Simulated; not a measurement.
# 2H-WSSe 3 layers, 2H (AA'): electron bands

2H-WSSe 3 layers, 2H (AA'), a = 3.217 Å in the plane. The bands below were computed with PBE (a plane-wave cutoff of 420 eV and 18 × 18 × 1 k-points). Zero is the top of the valence band.

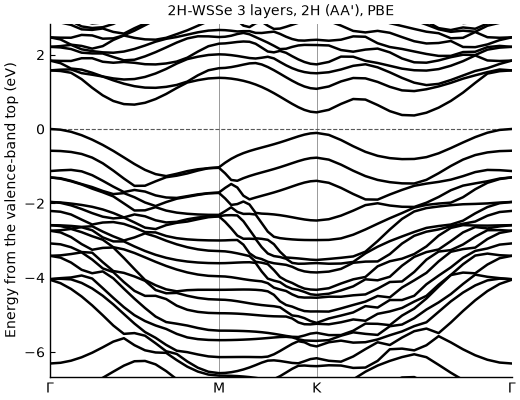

## Questions

1. Where on the path does the valence band peak?
2. Where does the lowest empty state lie?
3. Is the gap on this path direct, and how large is it?

## Answers

1. At Γ.
2. Between Γ and K (about 50 % of the way from Γ).
3. Indirect, 0.36 eV; the smallest vertical gap is 0.55 eV.

Spin–orbit coupling is left out.

The run (SCF, bands and DOS, PBE-D3(BJ), WSeS, 9 atoms, k-mesh 18×18×1, cutoff 420 eV) took 48 s on 4 threads of Intel Xeon Platinum 8488C (Sapphire Rapids), shared host.
